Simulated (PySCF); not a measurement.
C2H7AlLiO, charge +1, SMILES `[Li+].C[Al](C)O`.

Level of theory: r2SCAN/def2-SVP (PySCF), at a geometry from GFN2-xTB. GFN2-xTB bond lengths at metals and heavier atoms can be off by up to 0.1 Å and shapes distorted, which carries into these values.

Coordinates in Å:

```
Li1     -2.2421   -1.0239    0.0086
C2       2.2126    0.2313    0.0025
Al3      0.2493    0.1444   -0.0035
C4      -1.3796    1.3188   -0.0003
O5      -0.5235   -1.4174   -0.0010
H6       2.5675    1.2616   -0.0656
H7       2.6396   -0.3255   -0.8399
H8       2.6291   -0.2020    0.9190
H9      -2.0014    1.1904    0.9008
H10     -2.0223    1.1770   -0.8848
H11     -1.0999    2.3764   -0.0107
H12     -0.0367   -2.2445   -0.0043
```

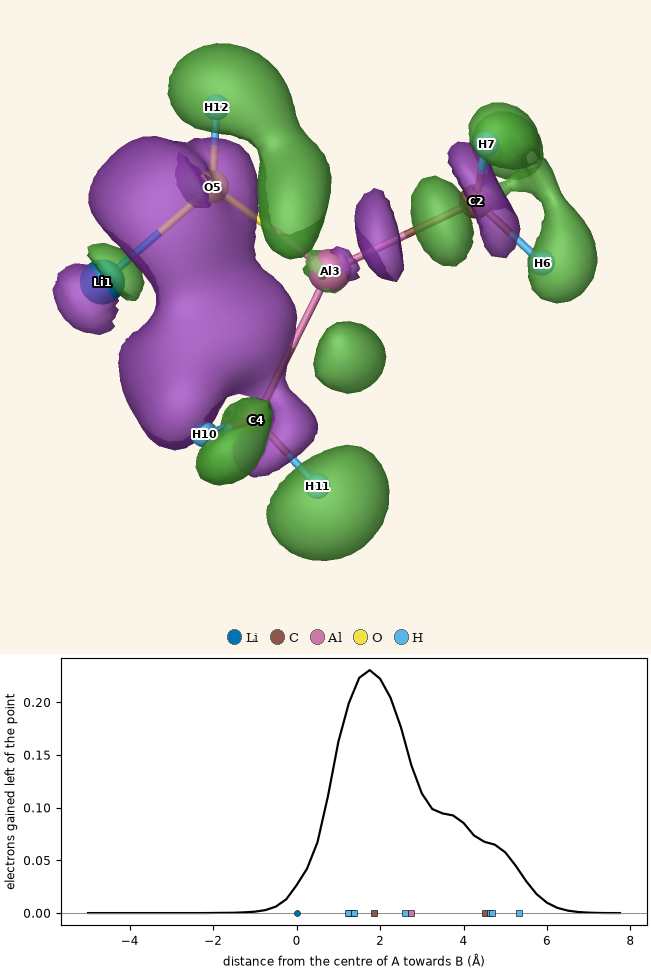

Density of the complex less the densities of the two fragments at the same geometry, ±0.01 e/Å³ (purple: gain, green: loss). Fragment A: Li(+1) (atom 1); fragment B: AlH7C2O. Below: the charge-displacement curve along the line of centres (A on the left).

Which way does charge flow?

Hirshfeld charges show 0.048 e passing from B to A. By Hirshfeld charges, electrons gather most on O5 (−0.099 e) and leave H11 most (+0.053 e); 0.37 e is displaced in all.

What is the interaction energy, and which contacts carry it?

The counterpoise-corrected interaction energy of the frozen fragments is −49.0 kcal/mol without dispersion correction and −49.4 kcal/mol with D3(BJ). D3 uses neutral-atom coefficients and tends to overbind metal cations. The pair geometry is semi-empirical, not a minimum at this level. Contacts: Li1···O5, 1.76 Å, ρ = 0.046 a.u. The pose is a local one from a semi-empirical search, not shown to be the most stable.

The PySCF run behind this (12 atoms in its input) took 41 s of wall time on one thread of Intel Xeon Platinum 8488C (Sapphire Rapids). The host was shared with other jobs.
